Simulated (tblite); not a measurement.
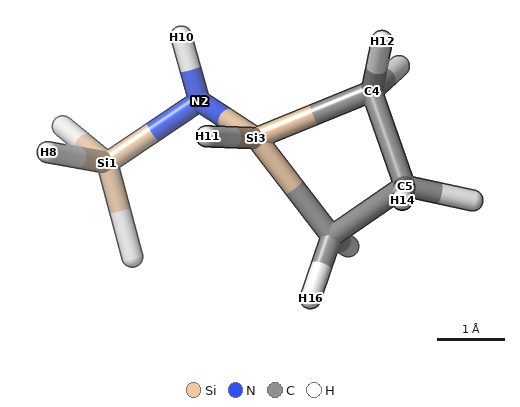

Fig. 1: The input geometry (stick view, seen at a tilt; atoms are numbered from 1 in the order of the input).

**Geometry relaxation of C$_{3}$H$_{11}$NSi$_{2}$**

System: C$_{3}$H$_{11}$NSi$_{2}$, SMILES [SiH3]N[SiH]1CCC1.
Method: GFN2-xTB geometry optimisation, gas phase (tblite 0.8.0).

**The input**
```
{"job": {"xc": "GFN2-xTB", "basis": "xTB", "kind": "relax"}, "charge": 0, "multiplicity": 1}
Si     2.704900    -0.091600    -0.519800
N      1.507500     0.273100     0.626600
Si     0.034400     0.525500    -0.098400
C     -1.434900     0.559200     1.085100
C     -2.231500    -0.288200     0.050200
C     -0.981600    -0.990400    -0.572100
H      2.311700    -1.288000    -1.296800
H      2.887800     1.096700    -1.387900
H      3.958000    -0.336000     0.220800
H      1.796900     1.088000     1.162700
H      0.014800     1.656600    -1.060500
H     -1.861000     1.530200     1.319700
H     -1.241300     0.020200     2.038900
H     -2.783700     0.328000    -0.683200
H     -2.963800    -0.968600     0.484200
H     -1.053400    -1.210800    -1.624300
H     -0.671900    -1.891900    -0.031200
```

The first line tells a small driver script what to run in tblite; the rest is the geometry in Å.

Launch command:
```bash
OMP_NUM_THREADS=1 python <driver script> task.json out
```

**The program's output**
```
step      E/eV     max force
  0    -500.93689    2.436
  1    -501.07447    0.895
  2    -501.12587    0.534
  3    -501.17794    0.534
  4    -501.21043    0.469
  5    -501.23785    0.414
  6    -501.25991    0.415
  7    -501.28085    0.332
  8    -501.30145    0.296
  9    -501.31750    0.275
 10    -501.32819    0.250
 11    -501.33610    0.243
 12    -501.34357    0.321
 13    -501.35263    0.317
 14    -501.36195    0.245
 15    -501.36894    0.220
 16    -501.37321    0.184
 17    -501.37638    0.185
 18    -501.37936    0.161
 19    -501.38198    0.124
 20    -501.38421    0.124
 21    -501.38652    0.157
 22    -501.38917    0.149
 23    -501.39160    0.266
 24    -501.39379    0.132
 25    -501.39554    0.112
 26    -501.39764    0.111
 27    -501.39945    0.096
 28    -501.40200    0.110
 29    -501.40446    0.129
 30    -501.40720    0.125
 31    -501.40951    0.142
 32    -501.41124    0.116
 33    -501.41257    0.088
 34    -501.41385    0.102
 35    -501.41534    0.109
 36    -501.41699    0.112
 37    -501.41851    0.100
 38    -501.41983    0.099
 39    -501.42114    0.118
 40    -501.42258    0.101
 41    -501.42420    0.089
 42    -501.42600    0.094
 43    -501.42767    0.111
 44    -501.42877    0.088
 45    -501.42950    0.060
 46    -501.43020    0.072
 47    -501.43105    0.094
 48    -501.43228    0.114
 49    -501.43370    0.090
 50    -501.43465    0.045
 51    -501.43496    0.085
 52    -501.43551    0.045
 53    -501.43585    0.038
 54    -501.43628    0.056
 55    -501.43660    0.055
 56    -501.43693    0.036
 57    -501.43714    0.031
 58    -501.43729    0.019
 59    -501.43737    0.019
 60    -501.43743    0.019
 61    -501.43747    0.017
 62    -501.43751    0.016
 63    -501.43753    0.011
 64    -501.43755    0.009
 65    -501.43756    0.008
 66    -501.43757    0.008
 67    -501.43758    0.010
 68    -501.43759    0.011
 69    -501.43761    0.012
 70    -501.43762    0.010
 71    -501.43764    0.010
 72    -501.43766    0.011
 73    -501.43768    0.011
 74    -501.43770    0.015
 75    -501.43774    0.016
 76    -501.43779    0.014
 77    -501.43783    0.015
 78    -501.43786    0.016
 79    -501.43790    0.017
 80    -501.43795    0.022
 81    -501.43801    0.019
 82    -501.43806    0.016
 83    -501.43810    0.016
 84    -501.43814    0.017
 85    -501.43818    0.013
 86    -501.43821    0.012
 87    -501.43823    0.021
 88    -501.43825    0.015
 89    -501.43828    0.016
 90    -501.43832    0.009
 91    -501.43834    0.010
 92    -501.43835    0.010
 93    -501.43836    0.010
 94    -501.43837    0.007
 95    -501.43838    0.006
 96    -501.43839    0.007
 97    -501.43840    0.010
 98    -501.43842    0.012
 99    -501.43845    0.012
100    -501.43847    0.011
101    -501.43849    0.014
102    -501.43853    0.021
103    -501.43858    0.030
104    -501.43866    0.037
105    -501.43879    0.058
106    -501.43900    0.052
107    -501.43171    0.763
108    -501.43931    0.039
109    -501.43950    0.035
110    -501.43787    0.482
111    -501.44009    0.064
112    -501.44045    0.046
113    -501.42631    1.011
114    -501.44065    0.039
115    -501.44082    0.030
116    -501.42944    0.935
117    -501.44109    0.024
118    -501.44130    0.022
119    -501.43095    0.899
120    -501.44160    0.020
121    -501.44184    0.026
122    -501.43932    0.529
123    -501.44227    0.041
124    -501.44251    0.060
125    -501.44265    0.224
126    -501.44295    0.098
127    -501.44309    0.087
128    -501.44394    0.040
129    -501.44417    0.027
130    -501.44435    0.031
131    -501.44455    0.055
132    -501.44473    0.036
133    -501.44499    0.039
134    -501.44523    0.034
135    -501.44547    0.034
136    -501.44564    0.034
137    -501.44590    0.050
138    -501.44628    0.052
139    -501.44664    0.042
140    -501.44704    0.049
141    -501.44750    0.079
142    -501.44795    0.066
143    -501.44805    0.225
144    -501.44864    0.047
145    -501.44895    0.043
146    -501.44937    0.030
147    -501.44959    0.039
148    -501.44988    0.039
149    -501.45020    0.045
150    -501.45048    0.031
151    -501.45065    0.030
152    -501.45079    0.029
153    -501.45093    0.020
154    -501.45104    0.027
155    -501.45110    0.028
156    -501.45115    0.024
157    -501.45119    0.027
158    -501.45125    0.024
159    -501.45131    0.021
160    -501.45136    0.016
161    -501.45140    0.013
162    -501.45142    0.009
163    -501.45144    0.009
164    -501.45145    0.009
165    -501.45146    0.009
166    -501.45148    0.009
167    -501.45149    0.009
168    -501.45150    0.009
169    -501.45152    0.010
170    -501.45154    0.012
171    -501.45156    0.012
172    -501.45159    0.013
173    -501.45161    0.014
174    -501.45164    0.015
175    -501.45168    0.017
176    -501.45171    0.017
177    -501.45174    0.013
178    -501.45176    0.014
179    -501.45179    0.012
180    -501.45181    0.014
181    -501.45182    0.013
182    -501.45183    0.012
183    -501.45185    0.010
184    -501.45186    0.012
185    -501.45188    0.011
186    -501.45190    0.012
187    -501.45193    0.014
188    -501.45196    0.015
189    -501.45200    0.020
190    -501.45206    0.019
191    -501.45211    0.014
192    -501.45214    0.011
193    -501.45216    0.012
194    -501.45219    0.014
195    -501.45222    0.016
196    -501.45225    0.019
197    -501.45229    0.018
198    -501.45235    0.018
199    -501.45240    0.019
200    -501.45248    0.017
201    -501.45256    0.020
202    -501.45264    0.023
203    -501.45271    0.020
204    -501.45276    0.029
205    -501.45283    0.023
206    -501.45290    0.017
207    -501.45299    0.017
208    -501.45302    0.013
209    -501.45307    0.015
210    -501.45310    0.019
211    -501.45315    0.016
212    -501.45319    0.014
213    -501.45323    0.014
214    -501.45326    0.012
215    -501.45328    0.015
216    -501.45330    0.009
217    -501.45331    0.008
218    -501.45333    0.008
219    -501.45334    0.007
220    -501.45335    0.007
221    -501.45336    0.006
222    -501.45337    0.004
223    -501.45337    0.003
```

**Trajectory as extended XYZ (Å, eV, eV/Å), 6 of the 12 frames kept, from step=0 to step=223**
```
17
Properties=species:S:1:pos:R:3:forces:R:3 step=0 energy=-500.93689
Si    2.7049   -0.0916   -0.5198    1.6610  -0.5630  -1.0570
N     1.5075    0.2731    0.6266    1.5780   0.4680   1.4740
Si    0.0344    0.5255   -0.0984   -2.2700   0.6260  -0.6230
C    -1.4349    0.5592    1.0851   -0.3950   0.1010   0.1240
C    -2.2315   -0.2882    0.0502    0.5860  -0.3030   0.3860
C    -0.9816   -0.9904   -0.5721   -0.3820   0.3200  -0.1780
H     2.3117   -1.2880   -1.2968    0.0500   0.3880   0.2370
H     2.8878    1.0967   -1.3879    0.0340  -0.3100   0.0130
H     3.9580   -0.3360    0.2208   -0.2360   0.0400  -0.0820
H     1.7969    1.0880    1.1627   -0.1120  -0.4240   0.2370
H     0.0148    1.6566   -1.0605   -0.0700  -0.2160   0.0350
H    -1.8610    1.5302    1.3197   -0.2320  -0.1100   0.1010
H    -1.2413    0.0202    2.0389   -0.3370   0.2730  -0.7350
H    -2.7837    0.3280   -0.6832    0.5900  -0.1610   0.3480
H    -2.9638   -0.9686    0.4842    0.0860  -0.0820   0.0980
H    -1.0534   -1.2108   -1.6243   -0.2360  -0.2920  -0.2610
H    -0.6719   -1.8919   -0.0312   -0.3140   0.2450  -0.1170
17
Properties=species:S:1:pos:R:3:forces:R:3 step=40 energy=-501.42258
Si    2.9365   -0.0961   -0.5412   -0.0070   0.0050   0.0080
N     1.5431    0.3523    0.3874   -0.0300   0.0250   0.0460
Si   -0.0641    0.6337   -0.1808   -0.0410   0.0730  -0.0570
C    -1.5044    0.6387    1.0699    0.0010  -0.0250  -0.0070
C    -2.2587   -0.3681    0.1827   -0.0080  -0.0380  -0.0080
C    -1.0919   -0.8915   -0.6733    0.0510   0.0220  -0.0070
H     2.6436   -1.3253   -1.2726   -0.0580  -0.0150   0.0070
H     3.2957    0.9563   -1.4966    0.0060   0.0260   0.0040
H     3.9936   -0.2935    0.4471    0.0530   0.0060   0.0220
H     1.7337    0.7394    1.2966    0.0340  -0.0170   0.0090
H    -0.1270    1.7746   -1.1047    0.0250  -0.0210  -0.0560
H    -2.0503    1.5627    1.2446    0.0370  -0.0080  -0.0140
H    -1.2634    0.2129    2.0412    0.0050  -0.0220   0.0050
H    -2.9802    0.1507   -0.4456   -0.0110   0.0420  -0.0250
H    -2.7945   -1.1419    0.7291    0.0090  -0.0470   0.0750
H    -1.3452   -1.0863   -1.7121   -0.0070   0.0350   0.0060
H    -0.6735   -1.8067   -0.2575   -0.0590  -0.0400  -0.0070
17
Properties=species:S:1:pos:R:3:forces:R:3 step=81 energy=-501.43801
Si    2.9434   -0.0837   -0.4950    0.0020  -0.0050   0.0050
N     1.5186    0.3744    0.3772    0.0060  -0.0030   0.0080
Si   -0.0693    0.6415   -0.2511    0.0060   0.0070  -0.0050
C    -1.4715    0.6679    1.0392    0.0140   0.0050  -0.0120
C    -2.2381   -0.4047    0.2418   -0.0080   0.0040   0.0060
C    -1.1331   -0.8683   -0.7288   -0.0100  -0.0050   0.0040
H     2.6536   -1.3073   -1.2413   -0.0050   0.0050  -0.0090
H     3.3325    0.9827   -1.4229    0.0040  -0.0030   0.0010
H     3.9754   -0.2996    0.5198   -0.0050   0.0110  -0.0030
H     1.6536    0.6292    1.3409   -0.0080  -0.0040  -0.0030
H    -0.0717    1.7318   -1.2346    0.0060  -0.0030   0.0050
H    -2.0277    1.5918    1.1739    0.0010  -0.0110   0.0060
H    -1.1860    0.3101    2.0266   -0.0070   0.0070  -0.0080
H    -3.0655    0.0449   -0.3058    0.0040   0.0000   0.0010
H    -2.6403   -1.2045    0.8629    0.0000  -0.0060  -0.0030
H    -1.4702   -0.9682   -1.7574   -0.0050   0.0040  -0.0040
H    -0.7108   -1.8261   -0.4315    0.0050  -0.0030   0.0110
17
Properties=species:S:1:pos:R:3:forces:R:3 step=141 energy=-501.44750
Si    3.0104    0.0619   -0.5023   -0.0060  -0.0040   0.0160
N     1.5181    0.2695    0.3566   -0.0040   0.0030  -0.0790
Si   -0.0560    0.5399   -0.3073   -0.0090   0.0120   0.0110
C    -1.4518    0.7526    0.9778    0.0150  -0.0140  -0.0040
C    -2.2763   -0.3534    0.2907   -0.0150   0.0170  -0.0080
C    -1.2126   -0.9435   -0.6579   -0.0230   0.0020   0.0200
H     2.9054   -1.0381   -1.4684    0.0230   0.0370   0.0060
H     3.2997    1.3204   -1.1901   -0.0160  -0.0330  -0.0070
H     4.0159   -0.2422    0.5178   -0.0220   0.0100  -0.0110
H     1.5166   -0.0722    1.3028    0.0180  -0.0070   0.0580
H     0.0664    1.5311   -1.3762    0.0050  -0.0100   0.0290
H    -1.9638    1.7106    1.0320    0.0160  -0.0340  -0.0160
H    -1.1762    0.4770    1.9942    0.0060   0.0120   0.0030
H    -3.0968    0.0811   -0.2780   -0.0100   0.0000  -0.0100
H    -2.6983   -1.0803    0.9857    0.0260   0.0120  -0.0150
H    -1.5773   -1.1060   -1.6696    0.0170   0.0030   0.0120
H    -0.8306   -1.8965   -0.2940   -0.0200  -0.0060  -0.0060
17
Properties=species:S:1:pos:R:3:forces:R:3 step=182 energy=-501.45183
Si    3.0444    0.1111   -0.5020   -0.0010  -0.0020   0.0040
N     1.5308    0.1678    0.3400    0.0010  -0.0020   0.0020
Si   -0.0463    0.4630   -0.3019   -0.0030   0.0050   0.0040
C    -1.4312    0.7440    0.9792   -0.0060  -0.0010   0.0010
C    -2.3098   -0.3120    0.2824   -0.0010  -0.0030  -0.0020
C    -1.2656   -0.9731   -0.6392    0.0040   0.0020   0.0000
H     3.0646   -0.9745   -1.4874   -0.0010  -0.0020   0.0040
H     3.2229    1.3943   -1.1782   -0.0060   0.0020  -0.0030
H     4.0550   -0.1079    0.5323    0.0060  -0.0010   0.0030
H     1.5436   -0.2100    1.2739    0.0000  -0.0020  -0.0120
H     0.0925    1.4458   -1.3751    0.0000  -0.0010   0.0000
H    -1.8917    1.7265    1.0344    0.0010   0.0020  -0.0010
H    -1.1759    0.4501    1.9956    0.0040   0.0000   0.0000
H    -3.0904    0.1680   -0.3060    0.0000   0.0020  -0.0020
H    -2.7877   -1.0073    0.9723    0.0010  -0.0020  -0.0010
H    -1.6195   -1.1355   -1.6544   -0.0010   0.0000   0.0030
H    -0.9425   -1.9383   -0.2518    0.0030   0.0030   0.0000
17
Properties=species:S:1:pos:R:3:forces:R:3 step=223 energy=-501.45337
Si    3.0319    0.0689   -0.5027    0.0000  -0.0010  -0.0010
N     1.5345    0.2017    0.3591   -0.0010   0.0000   0.0010
Si   -0.0448    0.5089   -0.2735   -0.0020   0.0000  -0.0020
C    -1.4349    0.7125    1.0164   -0.0020  -0.0020  -0.0010
C    -2.3022   -0.3149    0.2647    0.0010  -0.0020  -0.0010
C    -1.2493   -0.9198   -0.6854    0.0000   0.0000   0.0000
H     3.1019   -1.1709   -1.2848   -0.0010   0.0010   0.0000
H     3.1075    1.2237   -1.3927   -0.0010  -0.0010   0.0010
H     4.0768    0.0821    0.5214    0.0000   0.0010   0.0010
H     1.5465   -0.1851    1.2895    0.0010  -0.0010   0.0010
H     0.0862    1.5442   -1.2972    0.0010   0.0010  -0.0010
H    -1.9037    1.6872    1.1188    0.0000  -0.0010   0.0000
H    -1.1795    0.3704    2.0177    0.0030   0.0000   0.0000
H    -3.0850    0.1878   -0.3016    0.0020  -0.0010  -0.0010
H    -2.7761   -1.0484    0.9167    0.0000   0.0020   0.0010
H    -1.6000   -1.0370   -1.7079    0.0000   0.0020   0.0010
H    -0.9166   -1.8992   -0.3443   -0.0010   0.0020   0.0010
```

**Key numbers**

```tsv
quantity	value
outcome	converged
total energy	−501.4534 eV
hardware	1 CPU thread, shared host
wall time	2.3 s
peak memory	0.18 GiB
```

Hardware: one thread of Arm Neoverse N1. The machine was shared with other jobs.
